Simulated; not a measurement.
ReW: density-of-states calculation

- system: ReW (16 atoms in the cell)
- method: DFT r2SCAN, scalar-relativistic, plane waves, PAW, no spin polarisation

The structure was built on a prototype by a generator; it need not be a known phase. It belongs to a series of runs on one base structure; here: elements placed on the hcp lattice with like neighbours, relaxed in part. Figures and captions count atoms from 1; the log counts them from 0 in places.

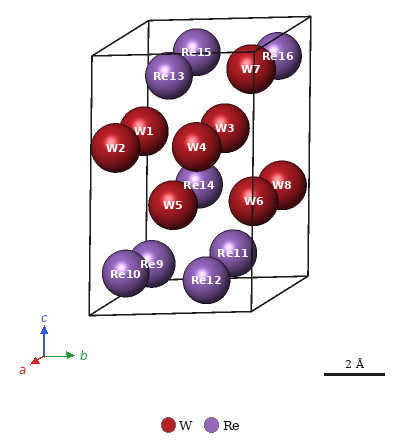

The structure as given in the input (spheres-only view of the cell of the calculation, seen slightly off an axis; atoms are numbered from 1 in the order of the input). An atom can appear more than once, as a periodic image.

The input:
```yaml
crystal:
  lattice:
    - [3.04911, -4.52362, -0.086141]
    - [3.048942, 4.523524, 0.086138]
    - [-5.0e-06, 0.159145, 8.918558]
  atoms:
    - { symbol: W, position: [0.3867674102, 0.1117148099, 0.624613749] }
    - { symbol: W, position: [0.8871803255, 0.1126541447, 0.6285475108] }
    - { symbol: W, position: [0.3859292751, 0.611452483, 0.6284986684] }
    - { symbol: W, position: [0.8861638231, 0.6123477477, 0.6244931517] }
    - { symbol: W, position: [0.6235152629, 0.3794119719, 0.3680307073] }
    - { symbol: W, position: [0.6233208814, 0.8752243016, 0.375306888] }
    - { symbol: W, position: [0.6403896971, 0.8578978241, 0.8866461805] }
    - { symbol: W, position: [0.1190586622, 0.8750706708, 0.3679371319] }
    - { symbol: Re, position: [0.3445041566, 0.1545257067, 0.1074116805] }
    - { symbol: Re, position: [0.8469967412, 0.1694001535, 0.1386315186] }
    - { symbol: Re, position: [0.3290994877, 0.6517158301, 0.1386921607] }
    - { symbol: Re, position: [0.834546342, 0.6638325055, 0.1032834275] }
    - { symbol: Re, position: [0.6482748911, 0.3539471519, 0.8700165818] }
    - { symbol: Re, position: [0.1309587675, 0.3675066048, 0.38029715] }
    - { symbol: Re, position: [0.1482103541, 0.3504408168, 0.8930963892] }
    - { symbol: Re, position: [0.1445839113, 0.8503970851, 0.8700794771] }
basis:
  ecutwfc: 500
kpoints:
  mp_grid: { grid: [4, 5, 4] }
hamiltonian:
  xc: r2scan
scf:
  occupations: { method: gaussian, width: 0.1 }
  n_extra_bands: 8
output:
  forces: true
  stress: true
  eigenvalues: true
  populations: true
  dos:
    method: { smearing: { sigma: 0.1, scheme: gaussian } }
    projected: true
    de: 0.02
```

Launch command:
```bash
dft run input.yaml --threads 4 --pin off --max-ram 9216MiB --backend cpu --events-out ev --progress --plain --runs-dir out
```

Log:
```
scf.n_extra_bands = 8 over 116 filled bands (N_el = 232.0): the run solves 124 bands
Engine: dft, aarch64-unknown-linux-gnu
Pseudopotentials: kind: paw
Pseudopotential: W, paw, valence charge 14, recommended cutoff 500 eV (meta_gga), W.paw
Pseudopotential: Re, paw, valence charge 15, recommended cutoff 500 eV (meta_gga), Re.paw
Functional definition: r2SCAN
  parameter k0 = 0.174
  parameter k1 = 0.065
  parameter a1 = 4.9479
  exchange = r2scan_x(k0 = k0, k1 = k1, a1 = a1)
  correlation = r2scan_c
Crystal: 16 atoms, lattice volume = 245.935 Å³
Basis set: ecut = 500 eV, 6235 PW (Γ), exchange–correlation on 160×160×288 points (64 copies of the dense FFT grid, shifted against one another)
Bands: 124, of which v1, the nominal top of the filled ones, is band 116 counted from 1 (115 counted from 0)
Symmetry: 1 space group operations
Space group: P1 (ITA 1), of the structure as read, at distance tolerance 6.3e-5 Å
k-points: 42 of 80 (time reversal used)
Non-local potential: W, projectors of the file, l = 0: 3, l = 1: 2, l = 2: 2, l = 3: 1
Non-local potential: Re, projectors of the file, l = 0: 3, l = 1: 2, l = 2: 2, l = 3: 1
PAW form: soft (Blöchl's): semilocal exchange-correlation on the pseudo side does not see the compensation charge
PAW frozen core: W, regenerated for the run's functional (the file was generated under x = pbe(κ = 0.804, μ = 0.2195149727645171), c = pbe(β = 0.06672455060314922))
PAW frozen core: Re, regenerated for the run's functional (the file was generated under x = pbe(κ = 0.804, μ = 0.2195149727645171), c = pbe(β = 0.06672455060314922))
PAW one-centre angular grid: W, 590 points (default); XC on 160 Gauss nodes
PAW one-centre angular grid: Re, 590 points (default); XC on 160 Gauss nodes
Initial density: superposition of atomic densities (neutral atoms: chi_scale 0, normalization atom), corrected by the library's trained network
Initial wavefunctions: pseudopotential atomic-orbital guess
Functional: x = r2scan, c = r2scan; τ floored in thin density (d = 2e-4 eV/Å³)
SCF iter   1: F=—  HF=-170223.077582 eV  |F-HF|=—  |Δ(HF+E_count)|=         —  Δρ=1.33e-2  dr2=1.54e0  dr2_τ=1.18e0  ethr=1.77e-3  ⟨swp⟩=4.3  Hψ=17820  notcnv=0
preconditioner: auto → Kerker (q_TF=auto, 2.702 Å⁻¹)  [metal: Δε(μ)=0.019 eV  Ē_g=4.488 eV  σ=0.100 eV  W_gap=0.11  n_scr=86 (ndim 8)  ℏωp=24.1 eV  f_vac=0.000  D(μ)=8.81/eV (n_scr^D=72)]
SCF iter   2: F=—  HF=-170223.256438 eV  |F-HF|=—  |Δ(HF+E_count)|=   1.79e-1  Δρ=6.01e-3  dr2=9.21e-2  dr2_τ=4.32e-2  ethr=6.65e-4  ⟨swp⟩=2.0  Hψ=6665  notcnv=0  defer=52
SCF iter   3: F=—  HF=-170223.272126 eV  |F-HF|=—  |Δ(HF+E_count)|=   1.57e-2  Δρ=3.16e-3  dr2=2.55e-2  dr2_τ=4.36e-3  ethr=3.97e-5  ⟨swp⟩=2.0  Hψ=6843  notcnv=0  defer=52
SCF iter   4: F=—  HF=-170223.275598 eV  |F-HF|=—  |Δ(HF+E_count)|=   3.47e-3  Δρ=1.06e-3  dr2=4.83e-3  dr2_τ=1.32e-3  ethr=1.10e-5  ⟨swp⟩=2.0  Hψ=7328  notcnv=0  defer=52
SCF iter   5: F=—  HF=-170223.275650 eV  |F-HF|=—  |Δ(HF+E_count)|=   5.22e-5  Δρ=2.73e-4  dr2=2.69e-4  dr2_τ=4.01e-5  ethr=2.08e-6  ⟨swp⟩=2.0  Hψ=7182  notcnv=0  defer=52
SCF iter   6: F=—  HF=-170223.275661 eV  |F-HF|=—  |Δ(HF+E_count)|=   1.13e-5  Δρ=1.24e-4  dr2=1.39e-4  dr2_τ=2.10e-5  ethr=1.16e-7  ⟨swp⟩=2.0  Hψ=7334  notcnv=0  defer=52
SCF iter   7: F=—  HF=-170223.275653 eV  |F-HF|=—  |Δ(HF+E_count)|=   8.53e-6  Δρ=3.87e-5  dr2=1.05e-5  dr2_τ=1.31e-6  ethr=6.01e-8  ⟨swp⟩=2.0  Hψ=6832  notcnv=0  defer=52
SCF iter   8: F=—  HF=-170223.275518 eV  |F-HF|=—  |Δ(HF+E_count)|=   1.35e-4  Δρ=1.87e-5  dr2=1.64e-6  dr2_τ=3.60e-7  ethr=4.54e-9  ⟨swp⟩=2.0  Hψ=7272  notcnv=0  defer=69
SCF iter   9: F=—  HF=-170223.275518 eV  |F-HF|=—  |Δ(HF+E_count)|=   4.10e-8  Δρ=5.61e-6  dr2=1.17e-7  dr2_τ=1.54e-8  ethr=7.07e-10  ⟨swp⟩=2.0  Hψ=7331  notcnv=0  defer=69
SCF iter  10: F=-170223.275518 eV  HF=-170223.275518 eV  |F-HF|=3.59e-8  |Δ(HF+E_count)|=   1.57e-9  Δρ=1.85e-6  dr2=3.93e-8  dr2_τ=3.70e-9  ethr=4.31e-11  ⟨swp⟩=8.5  Hψ=18967  notcnv=0
SCF 1 converged in 10 iterations: F = -170223.275518 eV  dr2 = 3.93e-8
  greatest PAW one-centre occupation: 1.000 electrons in one spin orbital (limit 2), on the Re atom at site 13 (counted from 0), in its partial waves of l = 0
```

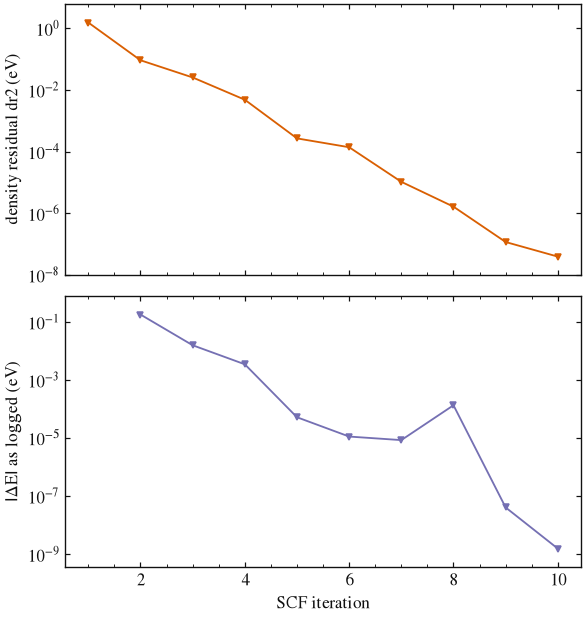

Convergence of the self-consistent field: density residual dr2 and size of the energy change against the SCF iteration. The residual falls at every step.

```
SCF converged after 10 iterations
Free energy (F): -170223.275518 eV
Harris-Foulkes:  -170223.275518 eV  (|F-HF|=3.59e-8)
Internal energy: -170223.232534 eV  (E = F + TS)
E sigma→0 (E₀):  -170223.254026 eV
Entropy (-TS):   -0.042983 eV (-2.686 meV/atom)
Fermi energy:    23.135140 eV
--- Per-component energies (eV) ---
  E_band       = -1513.080644
  E_kinetic    = 7941.566004
  E_local      = -11199.966303  (includes V_loc(G=0)·N_el)
  E_nonlocal   = 404.213298
  E_hartree    = 4049.446333
  E_xc         = -5088.881481
  E_vxc        = -4805.985049  (∫ρ·V_xc dr)
  E_paw        = -138259.006569  (= ΣΔE_a)
  E_vpaw       = -2201.168924  (= ΣTr[D̂ρ^β])
  E_aug_tail   = -0.000678  (compensation charges beyond the density's cutoff)
  E_vtau       = 249.372116  (kinetic-family band-sum trace: ∫τ·v_τ [+ j·A + Jᵃ·Aᵃ] dr)
  E_ewald      = -28062.132583
  E_core_change = -8.470555  (= ΣΔE_core)
  E_smearing   = -0.042983  (= −TS)
  E_closure    = 0.000000  (closes the sum)
  Σ components = -170223.275518   (vs F -170223.275518, Δ=0.00e0)
--- Forces (eV/Å), atoms counted from 1 ---
  atom   1  W      0.02688643    -0.01326793    -0.07315047
  atom   2  W      0.04676400     0.03690562     0.08676301
  atom   3  W     -0.01185256     0.05913964     0.08910294
  atom   4  W     -0.00150150    -0.02260145    -0.11840565
  atom   5  W     -0.06419540     0.00170059     0.20387396
  atom   6  W      0.00999999    -0.00906908     0.03561236
  atom   7  W     -0.02598213     0.12151598    -0.14032185
  atom   8  W     -0.01466697    -0.06247013     0.13614506
  atom   9  Re     0.04557610     0.05348518     0.12592178
  atom  10  Re    -0.23830335    -0.24573633    -0.17030908
  atom  11  Re     0.19940294    -0.24358866    -0.19106241
  atom  12  Re     0.02330221     0.02998318     0.43284092
  atom  13  Re     0.05191488     0.04868991    -0.01177627
  atom  14  Re     0.00834972     0.17131288    -0.00254094
  atom  15  Re    -0.06882338     0.03219184    -0.34481255
  atom  16  Re     0.01312328     0.04182015    -0.05797213
  max |Σ_I F_I| component: 9.13e-5 eV/Å
--- Stress (GPa, compression-positive) ---
        2.708077      -0.263907       0.009310
       -0.263907       0.993735      -0.686320
        0.009310      -0.686318      -1.138527
  P = ⅓ Tr σ = 0.8544 GPa (8.544 kbar)
--- Band table (eV; the first three rows and the last of 42) ---
  k-point 0: bands = ["-59.1308", "-58.9939", "-58.9184", "-58.8388", "-58.8009", "-58.7888", "-58.7148", "-58.7111", "-52.8423", "-52.7700", "-52.7524", "-52.7457", "-52.7197", "-52.7087", "-52.6847", "-52.6424", "-20.7680", "-20.7514", "-20.6882", "-20.6250", "-20.5870", "-20.5690", "-20.4688", "-20.4466", "-20.4095", "-20.3312", "-20.2422", "-20.0656", "-20.0591", "-20.0013", "-19.9462", "-19.9073", "-19.8673", "-19.8604", "-19.8538", "-19.8210", "-19.7866", "-19.7218", "-19.6793", "-19.5906", "-17.0749", "-17.0129", "-16.9972", "-16.9448", "-16.7891", "-16.7605", "-16.5652", "-16.5342", "-16.4960", "-16.4017", "-16.3215", "-16.3156", "-16.2427", "-16.2187", "-16.1980", "-16.1893", "-16.0960", "-16.0206", "-15.9802", "-15.9125", "-15.8954", "-15.8555", "-15.7982", "-15.7662", "12.7611", "15.2548", "15.3138", "16.2633", "16.2637", "16.2800", "16.2847", "16.3191", "16.3546", "16.6897", "16.8370", "17.4243", "17.4361", "17.6259", "17.6803", "17.7106", "17.7524", "18.4700", "18.6323", "18.8919", "18.9540", "19.0570", "19.1433", "19.1644", "19.1896", "19.3499", "19.4444", "19.9402", "20.0253", "20.0937", "20.3808", "20.4384", "20.4970", "20.6341", "20.8905", "20.8948", "21.1592", "21.4654", "21.4920", "21.7033", "22.0795", "22.2867", "22.3264", "22.3700", "22.5576", "22.8142", "22.8530", "23.2772", "23.5205", "23.5283", "23.6159", "23.7772", "23.8386", "23.9394", "24.2179", "24.3489", "24.4988", "24.6229", "24.7494", "24.7580"]
  k-point 1: bands = ["-59.1308", "-58.9939", "-58.9184", "-58.8388", "-58.8009", "-58.7888", "-58.7148", "-58.7111", "-52.8423", "-52.7699", "-52.7524", "-52.7457", "-52.7197", "-52.7087", "-52.6846", "-52.6424", "-20.7679", "-20.7512", "-20.6882", "-20.6219", "-20.5872", "-20.5655", "-20.4720", "-20.4454", "-20.4111", "-20.3337", "-20.2428", "-20.0652", "-20.0594", "-20.0013", "-19.9470", "-19.9072", "-19.8681", "-19.8597", "-19.8537", "-19.8217", "-19.7868", "-19.7218", "-19.6788", "-19.5906", "-17.0745", "-17.0116", "-16.9961", "-16.9447", "-16.7897", "-16.7610", "-16.5644", "-16.5304", "-16.4948", "-16.4009", "-16.3210", "-16.3142", "-16.2374", "-16.2207", "-16.1986", "-16.1904", "-16.1058", "-16.0201", "-15.9807", "-15.9127", "-15.8957", "-15.8556", "-15.7982", "-15.7662", "12.9567", "14.3721", "15.9578", "16.3043", "16.3111", "16.3387", "16.4032", "16.5076", "16.5486", "16.8044", "16.9999", "17.1978", "17.2397", "17.3286", "17.3676", "17.4034", "17.6753", "18.3481", "18.4497", "18.5561", "18.8528", "18.9267", "19.3689", "19.4576", "19.4759", "19.5570", "19.7001", "19.7404", "19.9218", "19.9393", "20.6248", "20.8221", "21.0280", "21.0603", "21.0695", "21.1290", "21.2634", "21.2817", "21.5203", "21.5273", "21.9208", "22.1318", "22.2222", "22.5532", "22.7013", "22.8153", "22.8853", "22.9575", "23.0640", "23.3018", "23.4155", "23.5655", "23.5721", "23.8992", "23.9199", "24.2287", "24.3438", "24.6799", "24.7002", "24.7895"]
  k-point 2: bands = ["-59.1308", "-58.9939", "-58.9184", "-58.8388", "-58.8009", "-58.7888", "-58.7148", "-58.7111", "-52.8423", "-52.7699", "-52.7524", "-52.7457", "-52.7197", "-52.7088", "-52.6846", "-52.6424", "-20.7678", "-20.7510", "-20.6881", "-20.6188", "-20.5874", "-20.5618", "-20.4756", "-20.4441", "-20.4129", "-20.3364", "-20.2434", "-20.0648", "-20.0596", "-20.0013", "-19.9478", "-19.9071", "-19.8689", "-19.8591", "-19.8536", "-19.8225", "-19.7869", "-19.7219", "-19.6784", "-19.5907", "-17.0742", "-17.0104", "-16.9949", "-16.9445", "-16.7903", "-16.7615", "-16.5636", "-16.5266", "-16.4937", "-16.4002", "-16.3205", "-16.3129", "-16.2288", "-16.2249", "-16.1993", "-16.1914", "-16.1165", "-16.0197", "-15.9812", "-15.9130", "-15.8959", "-15.8557", "-15.7982", "-15.7662", "13.4311", "13.6257", "16.1707", "16.3394", "16.5750", "16.5772", "16.6357", "16.6559", "16.7272", "16.7501", "16.9264", "16.9352", "17.0681", "17.0907", "17.1120", "17.3971", "17.6088", "17.7441", "18.3043", "18.3836", "18.9195", "18.9278", "19.3581", "19.3661", "19.5601", "19.7298", "19.8243", "19.9121", "20.0067", "20.3353", "20.7954", "20.8764", "21.0130", "21.2035", "21.3965", "21.4088", "21.7040", "21.7597", "21.7615", "21.7858", "21.8591", "22.0402", "22.1672", "22.1719", "22.3794", "22.3825", "22.5309", "22.7059", "22.7480", "22.9340", "23.0439", "23.2031", "23.3098", "23.7269", "24.1512", "24.5053", "24.6174", "24.7322", "24.8568", "25.1879"]
  k-point 41: bands = ["-59.1305", "-58.9825", "-58.9209", "-58.8368", "-58.8007", "-58.7877", "-58.7237", "-58.7147", "-52.7992", "-52.7617", "-52.7512", "-52.7445", "-52.7330", "-52.7164", "-52.6948", "-52.6669", "-20.6521", "-20.5690", "-20.5554", "-20.5049", "-20.4900", "-20.4663", "-20.4063", "-20.3648", "-20.3317", "-20.2212", "-20.1587", "-20.1289", "-20.0781", "-20.0522", "-20.0383", "-19.9984", "-19.9794", "-19.9452", "-19.9218", "-19.8959", "-19.8607", "-19.8531", "-19.8094", "-19.7175", "-16.7325", "-16.7209", "-16.7043", "-16.6744", "-16.6379", "-16.5922", "-16.5545", "-16.4966", "-16.4593", "-16.4123", "-16.3824", "-16.3545", "-16.3261", "-16.3100", "-16.2805", "-16.2392", "-16.1937", "-16.1784", "-16.1316", "-16.1141", "-16.1077", "-16.0904", "-16.0555", "-16.0214", "15.1216", "15.7152", "16.1848", "16.8940", "16.9354", "17.1848", "17.4922", "17.6516", "17.7004", "17.8075", "17.8419", "17.9072", "17.9886", "18.0028", "18.4197", "18.6078", "18.6818", "18.8435", "18.9358", "19.0085", "19.2060", "19.3168", "19.3590", "19.4858", "19.5716", "19.6434", "19.7476", "19.9618", "20.0397", "20.1042", "20.2309", "20.3154", "20.3746", "20.4191", "20.5178", "20.5711", "20.7124", "20.7813", "20.8501", "20.9837", "21.2016", "21.3333", "21.4849", "21.6068", "21.6573", "21.8198", "21.9046", "22.1534", "22.3199", "22.3892", "22.5221", "22.6359", "22.8522", "22.9597", "23.2919", "23.4254", "23.5211", "23.6577", "23.7935", "23.8488"]
--- Löwdin populations: 16 sites ---
  site symbol       q [e]
     0      W     13.8345
     1      W     13.8523
     2      W     13.8544
     3      W     13.8393
     4      W     13.8426
     5      W     13.8572
     6      W     13.8282
     7      W     13.8410
     8     Re     14.8110
     9     Re     14.8665
    10     Re     14.8670
    11     Re     14.8160
    12     Re     14.8532
    13     Re     14.7780
    14     Re     14.7805
    15     Re     14.8515
  spilling = 0.011323 (of n_electrons = 232.000000)
```

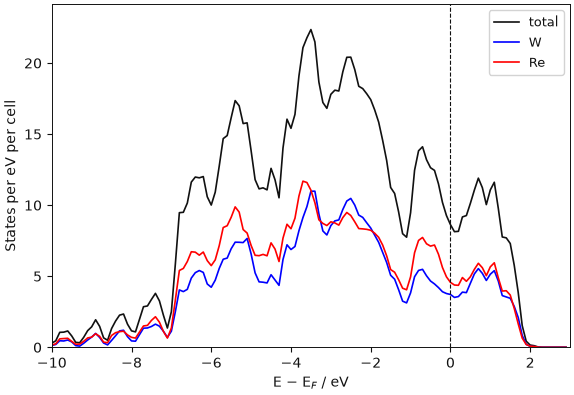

Density of states (projected on Löwdin-orthogonalised atomic shells), with energies from the Fermi level. There are states at the Fermi level: a metal at this level of theory.

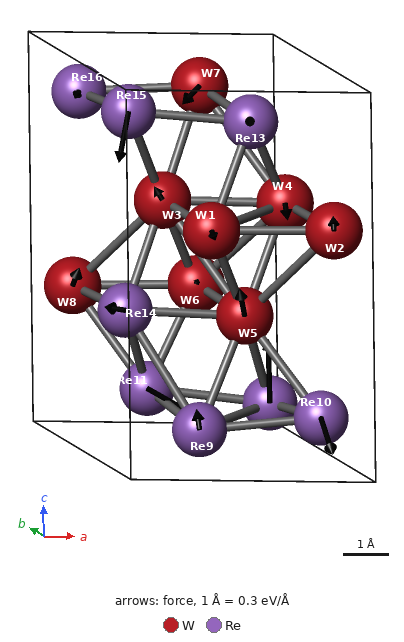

Forces on the atoms as black arrows (ball-and-stick view of the cell of the calculation, seen slightly off an axis; atoms are numbered from 1 in the order of the input). The largest act on Re12 (0.43 eV/Å); Re10 (0.38 eV/Å); Re11 (0.37 eV/Å); Re15 (0.35 eV/Å), among others. The geometry is not a stationary point of this energy.

Results in brief:

| quantity | value |
| --- | --- |
| outcome | converged |
| space group (tolerance 0.01 Å) | Cm (8) |
| electrons treated | 232 |
| free energy | −170223.2755 eV |
| Fermi energy | 23.135 eV |
| gap on the k-point mesh | none (metallic) |
| pressure | 0.85 GPa |
| largest force (length of the vector) | 0.435 eV/Å |
| hardware | 4 threads of Arm Neoverse V2, 24 GiB of memory available, shared host |
| wall time | 99 s (CPU time 6.5 min) |
| peak memory | 2.2 GiB |

Remarks:

Spin–orbit coupling is left out, which matters for Re and W.
